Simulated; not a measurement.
# SnCl2 monolayer (1T): relaxing the cell for a phonon run

Task: relax SnCl2 monolayer (1T) tightly.

Main program and level: unnamed code; DFT PBE, scalar-relativistic, plane waves, PAW.

## Step 1: The structure

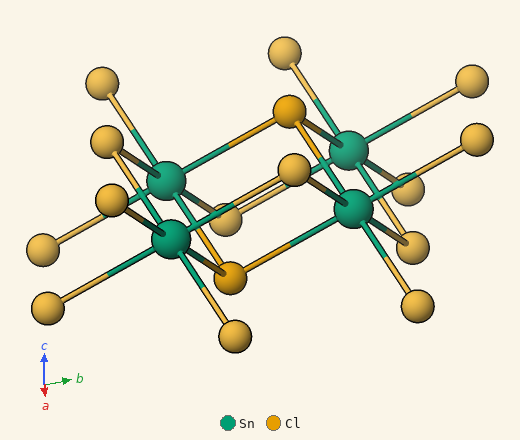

Start, viewed from a free direction; tin teal, chlorine orange. Some periodic images of atoms are drawn too.

The cell holds 3 atoms: 1 Sn and 2 Cl. Its edges and angles: a = 4.050 Å, b = 4.050 Å, c = 20.000 Å, α = 90.0°, β = 90.0°, γ = 120.0°. Vacuum lies along c.

## Step 2: Probe on a coarse mesh

First a cheap look: the gap decides the mesh and the occupations, the pressure tells how far the cell has to move.

The program solves this slab on a cell height of its own, 29.2 Å, in place of the one typed.

The input, input.yaml:

```yaml
crystal:
  lattice:
    - [4.05, 0.0, 0.0]
    - [-2.025, 3.5074, 0.0]
    - [0.0, 0.0, 20.0]
  atoms:
    - { symbol: Sn, position: [0.0, 0.0, 0.5] }
    - { symbol: Cl, position: [0.333333, 0.666667, 0.5675] }
    - { symbol: Cl, position: [0.666667, 0.333333, 0.4325] }
  periodic: [true, true, false]
kpoints:
  mp_grid: { grid: [6, 6, 1] }
hamiltonian:
  xc: pbe
scf:
  occupations: { method: gaussian, width: 0.1 }
output:
  forces: true
  stress: true
  eigenvalues: true
```

Started as:

```console
$ dft run input.yaml --threads 8 --pin off --max-ram 14336MiB --backend cpu --events-out ev --progress --plain --runs-dir out
```

Numbers of over 12 decimals in the logs are rounded to 6 here.

The log of the run:

```text
[...]
--- Band table (eV; the first three rows and the last of 7) ---
  k-point 0: bands = [... 10 lower, -8.8596, -8.8596, -8.4877, -6.9214, -3.9305, -1.9626, -1.9626, -0.4394]
  k-point 1: bands = [... 10 lower, -9.0698, -8.6702, -8.4448, -6.3886, -3.3020, -2.0992, -1.5816, -0.1291]
  k-point 2: bands = [... 10 lower, -9.2829, -8.6364, -8.4766, -6.1545, -2.8446, -0.9839, -0.9347, 0.5420]
  k-point 6: bands = [... 10 lower, -9.9499, -8.5414, -8.5414, -5.6754, -1.0442, -0.9880, -0.9880, 1.2907]
[key lines of the parts left out:]
SCF converged after 7 iterations
Free energy (F): -8185.671856 eV
Fermi energy:    -4.801015 eV
P = ½ c Tr σ = 6.2710 N/m
```

Wall time 0.69 s (8 threads of Arm Neoverse V2, shared host); peak memory 0.69 GiB; 4.1 s of CPU time.

This step gave:

```
gap on the k-mesh  : 1.745 eV
direct gap on mesh : 2.991 eV
area per atom      : 4.735 Å²
```

The coarse mesh shows a gap of 1.74 eV.

## Step 3: Rough relaxation

The start is far from rest, so a relaxation with loose tolerances brings it close first.

The program solves this slab on a cell height of its own, 29.2 Å, in place of the one typed.

Changes to input.yaml since step 2:

```diff
@@ -20 +20,6 @@
   eigenvalues: true
+relax:
+  adjacent_minimum: "off"
+  f_tol: 0.05
+  max_steps: 80
+  cell: { stress_2d_tol: 0.02 }
```

The log of the run:

```text
[...]
Crystal: 3 atoms, lattice volume = 414.785 Å³
Basis set: ecut = 420 eV, 8101 PW (Γ), exchange–correlation on 60×60×400 points (8 copies of the dense FFT grid, shifted against one another)
Bands: 18, of which v1, the nominal top of the filled ones, is band 14 counted from 1 (13 counted from 0)
Symmetry: 12 space group operations
[...]
F+E_penalty+E_count = -8186.14950338 eV   max|allowed force component| = 7.897e-3 eV/Å   (the final SCF, on the basis selected at the relaxed cell)
  cell:  # Å, volume = 466.7215 Å³
    - [4.296078, 0, 0]
    - [-2.148039, 3.720513, 0]
    - [0, 0, 29.200000]
  atoms:
    - { symbol: Sn, position: [0, 0, 0.342466] }
    - { symbol: Cl, position: [0.333333, 0.666667, 0.393490] }
    - { symbol: Cl, position: [0.666667, 0.333333, 0.291442] }
[key lines of the parts left out:]
SCF converged after 6 iterations
Free energy (F): -8186.149503 eV
Fermi energy:    -5.596096 eV
P = ½ c Tr σ = -0.0160 N/m
```

It took 4.7 s on 8 threads; peak memory 0.76 GiB.

Step by step:

```tsv
step	energy less that of the first step (eV)	largest force component (eV/Å)	volume (Å³)
1	0.0000	1.3987	414.79
2	-0.4126	0.2781	425.78
3	-0.4354	0.0327	428.07
4	-0.4570	0.0211	439.70
5	-0.4761	0.0245	464.54
6	-0.4763	0.0072	466.72
7*	-0.4776	0.0079	466.72
```

Relaxation steps marked * repeat the geometry before them on a plane-wave basis chosen anew for their cell, so energy and pressure can jump there.

The run keeps the 12 symmetry operations that it works with, so distortions that break them were not tested.

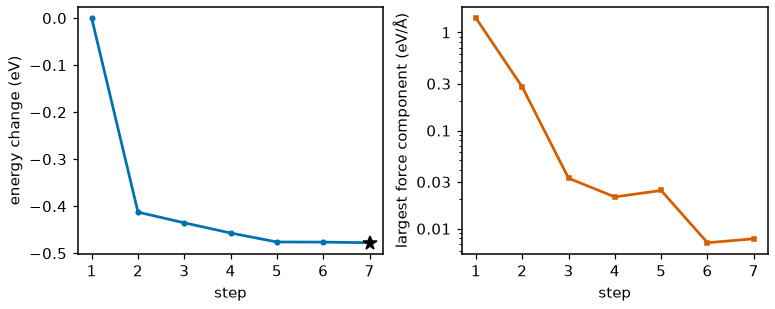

Energy and largest force along the relaxation. Stars mark steps on a basis chosen anew.

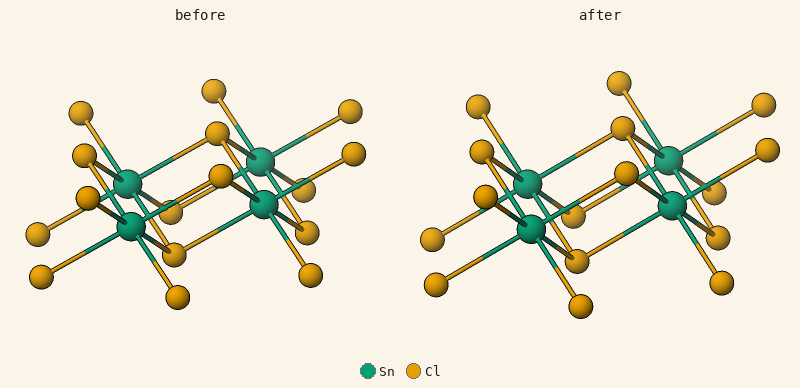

The structure before and after the relaxation, drawn at the same scale.

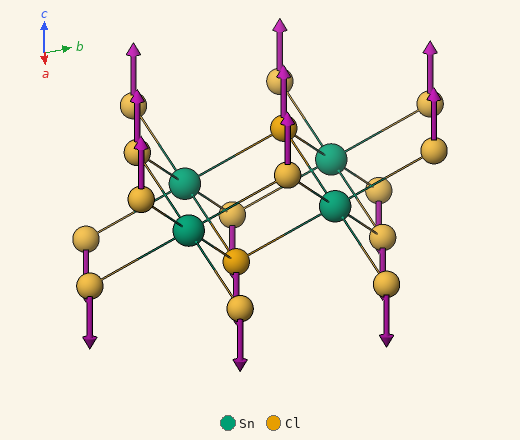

Displacements in the relaxation, exaggerated, measured against the changing cell; the longest in the cell stands for 0.14 Å. Some periodic images of atoms are drawn too.

```tsv
cell as run	before	after	change
a (Å)	4.050	4.296	+6.1 %
b (Å)	4.050	4.296	+6.1 %
```

The atoms that moved most (Å, along periodic axes as changes of fractional coordinates times the final cell, across vacuum about the mean position):

```tsv
atom	dx	dy	dz	length
Cl2	0.000	0.000	0.140	0.140
Cl3	0.000	0.000	-0.140	0.140
```

The relaxed structure:

```
Sn Cl
1.0
     4.29608    0.00000    0.00000
    -2.14804    3.72051    0.00000
     0.00000    0.00000   29.20000
Sn Cl
1 2
Direct
  0.00000 0.00000 0.34247
  0.33333 0.66667 0.39349
  0.66667 0.33333 0.29144
```

This step gave:

```yaml
gap_on_the_k_mesh: 2.381 eV
direct_gap_on_mesh: 3.161 eV
area_per_atom: 5.328 Å²
```

The relaxation ends with a largest force component of 0.0079 eV/Å.

## Step 4: Relaxation

The cell and atoms are relaxed, since residual forces and stress would shift the frequencies.

The input, input.yaml:

```yaml
crystal:
  lattice:
    - [4.2960782724, 0.0, 0.0]
    - [-2.1480391362, 3.7205129206, 0.0]
    - [0.0, 0.0, 29.2]
  atoms:
    - { symbol: Sn, position: [0.0, 0.0, 0.3424657534] }
    - { symbol: Cl, position: [0.3333333333, 0.6666666667, 0.3934897718] }
    - { symbol: Cl, position: [0.6666666667, 0.3333333333, 0.291441735] }
  periodic: [true, true, false]
kpoints:
  mp_grid: { grid: [9, 9, 1] }
hamiltonian:
  xc: pbe
scf:
  occupations: { method: gaussian, width: 0.02 }
output:
  forces: true
  stress: true
  eigenvalues: true
  write_density: true
  write_potential: true
  elf: true
  volumetric_format: npy
relax:
  adjacent_minimum: "off"
  f_tol: 0.005
  max_steps: 80
  cell: { stress_2d_tol: 0.02 }
```

The log of the run:

```text
[...]
Crystal: 3 atoms, lattice volume = 466.722 Å³
Basis set: ecut = 420 eV, 9055 PW (Γ), exchange–correlation on 60×60×400 points (8 copies of the dense FFT grid, shifted against one another)
Bands: 18, of which v1, the nominal top of the filled ones, is band 14 counted from 1 (13 counted from 0)
[... 1 set-up line as in the run before ...]
[...]
k-points: 12 of 81
[...]
SCF iter   1: F=—  HF=-8186.148776 eV  |F-HF|=—  |Δ(HF+E_count)|=         —  Δρ=4.00e-4  dr2=1.82e-3  ethr=1.77e-3  ⟨swp⟩=12.8  Hψ=1712  notcnv=0
[...]
SCF iter   6: F=-8186.149554 eV  HF=-8186.149554 eV  |F-HF|=1.46e-8  |Δ(HF+E_count)|=   1.64e-7  Δρ=3.03e-6  dr2=4.07e-8  ethr=3.57e-10  ⟨swp⟩=14.0  Hψ=2164  notcnv=0
SCF 1 converged in 6 iterations: F = -8186.149554 eV  dr2 = 4.07e-8
[...]
relax step   1: F+E_penalty+E_count = -8186.14955423 eV  Δ(F+E_penalty+E_count) = +0.000e0 eV  max|allowed force component| = 7.885e-3 eV/Å  Δτ_max = 0.0000 Å  P = -0.016 N/m  Ω = 466.722 Å³  fix = [c, alpha, beta]  reactions: c +0.000 N/m  (6 SCF iters, dr2 threshold 1.00e-7 eV, accepted)
Crystal: 3 atoms, lattice volume = 466.794 Å³
Basis set: ecut = 420 eV, 9067 PW (Γ), exchange–correlation on 60×60×400 points (8 copies of the dense FFT grid, shifted against one another)
[...]
SCF iter   5: F=-8186.149569 eV  HF=-8186.149569 eV  |F-HF|=1.60e-10  |Δ(HF+E_count)|=   4.49e-9  Δρ=8.95e-7  dr2=2.96e-9  ethr=1.39e-11  ⟨swp⟩=11.1  Hψ=2009  notcnv=0
SCF 2 converged in 5 iterations: F = -8186.149569 eV  dr2 = 2.96e-9
relax step   2: F+E_penalty+E_count = -8186.14956851 eV  Δ(F+E_penalty+E_count) = -1.428e-5 eV  max|allowed force component| = 3.076e-3 eV/Å  Δτ_max = 0.0033 Å  P = +0.012 N/m  Ω = 466.794 Å³  energy of the carried Pulay correction = -1.242e-6 eV  fix = [c, alpha, beta]  reactions: c +0.000 N/m  (5 SCF iters, dr2 threshold 3.89e-9 eV, accepted)
[...]
SCF iter   6: F=-8186.149570 eV  HF=-8186.149570 eV  |F-HF|=4.18e-10  |Δ(HF+E_count)|=  3.13e-10  Δρ=1.04e-8  dr2=6.71e-13  ethr=1.00e-12  ⟨swp⟩=9.4  Hψ=1282  notcnv=0
SCF 3 converged in 6 iterations: F = -8186.149570 eV  dr2 = 6.71e-13
relax step   3: F+E_penalty+E_count = -8186.14956967 eV  Δ(F+E_penalty+E_count) = -1.164e-6 eV  max|allowed force component| = 3.086e-3 eV/Å  Δτ_max = 0.0000 Å  P = +0.012 N/m  Ω = 466.794 Å³  fix = [c, alpha, beta]  reactions: c +0.000 N/m  stress off target by 1.22e-2 N/m on what of the cell is left free  SCF on the basis re-selected at this cell (its energy is not comparable with the rows above)  (6 SCF iters)
[...]
WARN: The output density's exchange-correlation potential varies sharply where the density is thin. Do not read a vacuum level from v_tot or v_xc, or from such a field of the output density. On a cell that repeats whose density bears no net charge and no dipole along the vacuum's axis use v_es (v_loc + v_h of the components); under efield.dipole_correction with no amplitude use v_es + v_field, which holds any externa [...]
SCF converged after 6 iterations
Free energy (F): -8186.149570 eV
[...]
Internal energy: -8186.149570 eV  (E = F + TS)
E sigma→0 (E₀):  -8186.149570 eV
Fermi energy:    -5.591140 eV
[...]
--- Forces (eV/Å), atoms counted from 1 ---
  atom   1  Sn     0.00000000    -0.00000000     0.00000000
  atom   2  Cl    -0.00000000     0.00000000     0.00308610
  atom   3  Cl     0.00000000    -0.00000000    -0.00308610
  max |Σ_I F_I| component: 4.34e-19 eV/Å
--- 2D stress c σ (N/m, compression-positive) ---
        0.012240      -0.000000      -0.000000
       -0.000000       0.012240      -0.000000
       -0.000000      -0.000000       0.000000
  P = ½ c Tr σ = 0.0122 N/m
--- Band table (eV; the first three rows and the last of 12) ---
  k-point 0: bands = [... 10 lower, -8.7165, -8.7165, -8.4422, -7.5662, -4.4043, -2.7193, -2.7193, -0.5106]
  k-point 1: bands = [... 10 lower, -8.7880, -8.6281, -8.4342, -7.3666, -4.1343, -2.8505, -2.6091, -0.3184]
  k-point 2: bands = [... 10 lower, -8.9766, -8.5848, -8.4370, -7.1173, -3.7005, -2.7808, -2.3535, 0.0208]
  k-point 11: bands = [... 10 lower, -9.5793, -8.5192, -8.5192, -6.7781, -2.3238, -2.3238, -2.1764, 1.2066]
--- Relaxed structure (2 steps of the walk, 2 accepted, 1 SCFs on fresh bases) ---
[...]
cell:  # Å, volume = 466.7938 Å³
    - [4.296411, 0.0, 0]
    - [-2.148205, 3.720801, 0]
    - [0, 0, 29.2]
  atoms:
    - { symbol: Sn, position: [0, 0, 0.342466] }
    - { symbol: Cl, position: [0.333333, 0.666667, 0.393376] }
    - { symbol: Cl, position: [0.666667, 0.333333, 0.291555] }
```

The job ended after 3.5 s (8 threads; peak memory 0.94 GiB).

Little changed from the start: no atom moved by 0.005 Å and no cell edge by 0.1 %.

Numbers from this step:

```yaml
gap_on_the_k_mesh: 2.374 eV
direct_gap_on_mesh: 3.162 eV
area_per_atom: 5.329 Å²
```

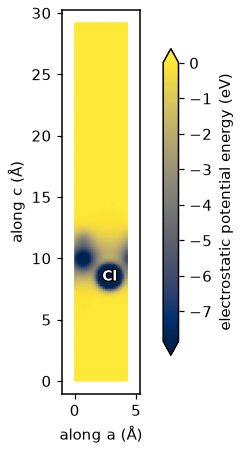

Electrostatic potential energy in the ac plane at fractional y = 0.333, with atoms of Cl within 0.2 Å of it. With pseudopotentials it is smooth inside the atoms' cores, unlike the true potential.

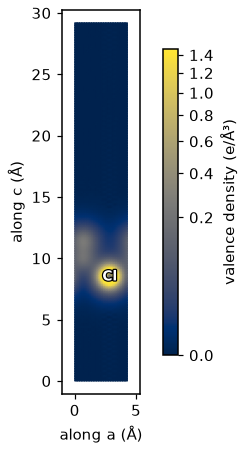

Valence density in the ac plane at fractional y = 0.333, with atoms of Cl within 0.2 Å of it. It is the smooth field of the valence electrons, not physical close to the nuclei. The colour scale is stretched toward low values.

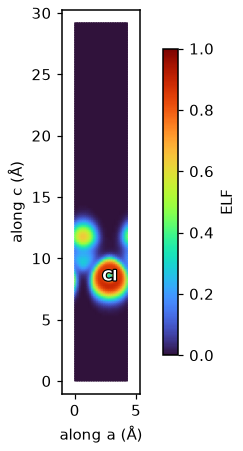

ELF in the ac plane at fractional y = 0.333, with atoms of Cl within 0.2 Å of it. It is the smooth field of the valence electrons, not physical close to the nuclei.

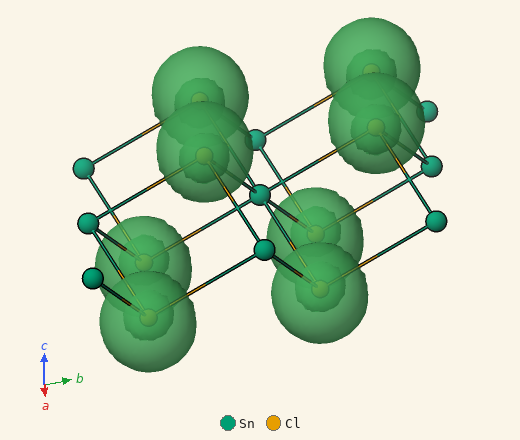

Surface of ELF = 0.81. 2×2×1 cells are drawn.

## Step 5: Relaxing to small forces for the phonons

Phonons need a cell at rest on their own settings, so the relaxation is repeated with tight tolerances on forces and stress on the k mesh and occupations of the first response run.

input.yaml, the sections that differ from step 4:

```yaml
crystal:
  lattice:
    - [4.2964106561, 0.0, 0.0]
    - [-2.1482053281, 3.7208007733, 0.0]
    - [0.0, 0.0, 29.2]
  atoms:
    - { symbol: Sn, position: [0.0, 0.0, 0.3424657534] }
    - { symbol: Cl, position: [0.3333333333, 0.6666666667, 0.3933763716] }
    - { symbol: Cl, position: [0.6666666667, 0.3333333333, 0.2915551352] }
  periodic: [true, true, false]
scf:
  occupations: { method: fixed }
relax:
  adjacent_minimum: "off"
  f_tol: 0.001
  max_steps: 60
  cell: { stress_2d_tol: 0.002 }
# kpoints, hamiltonian, output: as in step 4
```

The log of the run:

```text
[...]
Crystal: 3 atoms, lattice volume = 466.794 Å³
Basis set: ecut = 420 eV, 9067 PW (Γ), exchange–correlation on 60×60×400 points (8 copies of the dense FFT grid, shifted against one another)
Bands: 18, of which v1, the nominal top of the filled ones, is band 14 counted from 1 (13 counted from 0)
[... 1 set-up line as in the run before ...]
[...]
k-points: 12 of 81
[...]
--- Relaxed structure (3 steps of the walk, 3 accepted, 1 SCFs on fresh bases) ---
[...]
cell:  # Å, volume = 466.8595 Å³
    - [4.296713, 2.8869734914475552e-11, 0]
    - [-2.148357, 3.721063, 0]
    - [0, 0, 29.2]
  atoms:
    - { symbol: Sn, position: [0, 0, 0.342466] }
    - { symbol: Cl, position: [0.333333, 0.666667, 0.393400] }
    - { symbol: Cl, position: [0.666667, 0.333333, 0.291531] }
[key lines of the parts left out:]
SCF converged after 8 iterations
Free energy (F): -8186.149573 eV
Fermi energy:    -6.780968 eV
P = ½ c Tr σ = 0.0019 N/m
```

Elapsed: 4.4 s, on 8 threads; peak memory 0.95 GiB; 30 s of CPU time.

Little changed from the start: no atom moved by 0.005 Å and no cell edge by 0.1 %.

This step gave:

| Quantity | Value |
| --- | --- |
| gap on the k-mesh | 2.376 eV |

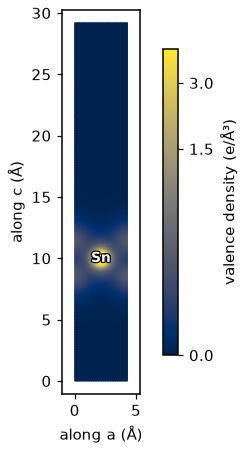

Valence density in the ac plane at fractional y = 0.000, with atoms of Sn within 0.2 Å of it. It is the smooth field of the valence electrons, not physical close to the nuclei. The map starts off the cell's origin, so that atoms lie inside it. The colour scale is stretched toward low values.

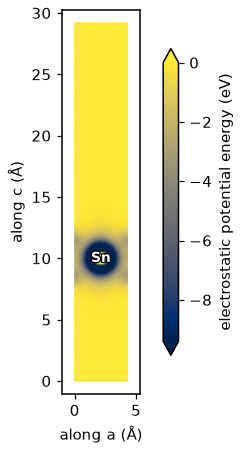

Electrostatic potential energy in the ac plane at fractional y = 0.000, with atoms of Sn within 0.2 Å of it. With pseudopotentials it is smooth inside the atoms' cores, unlike the true potential. The map starts off the cell's origin, so that atoms lie inside it.

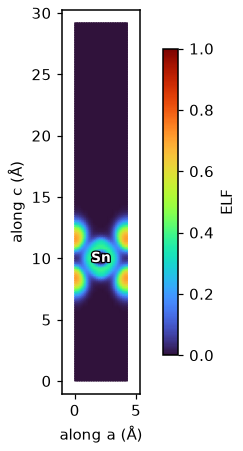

ELF in the ac plane at fractional y = 0.000, with atoms of Sn within 0.2 Å of it. It is the smooth field of the valence electrons, not physical close to the nuclei. The map starts off the cell's origin, so that atoms lie inside it.

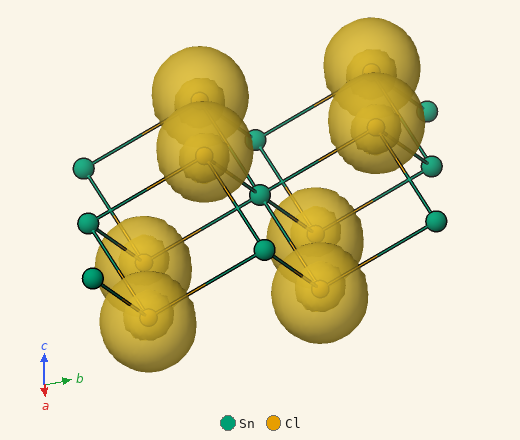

Surface of ELF = 0.81. 2×2×1 cells are drawn.

The largest force component left is 0.083 meV/Å, within the tolerances set.

## Step 6: Outcome

| Quantity | Value |
| --- | --- |
| space group after relaxation (within 0.01 Å) | P-3m1 |
| lattice constant a | 4.297 Å |
| lattice constant b | 4.297 Å |
| area per atom | 5.33 Å² |
| gap on the k-mesh | 2.38 eV |

In words: The largest force component left is 0.083 meV/Å, within the tolerances set. The relaxation keeps the symmetry of its start, so it says nothing on stability against lower symmetry. Spin-orbit coupling is left out, which can matter for the heavy elements here. The starting cell was built on a prototype and not taken from a measurement.

[Logs are printed without paths, hosts, clocks, repeated set-up lines and the standing remarks that a program may print on its own settings, such as how far it seeks lower states.]

[Hosts, paths, dates, database ids (printed as entryN), source tags and the programs' standing remarks are cut or masked in the printed files.]
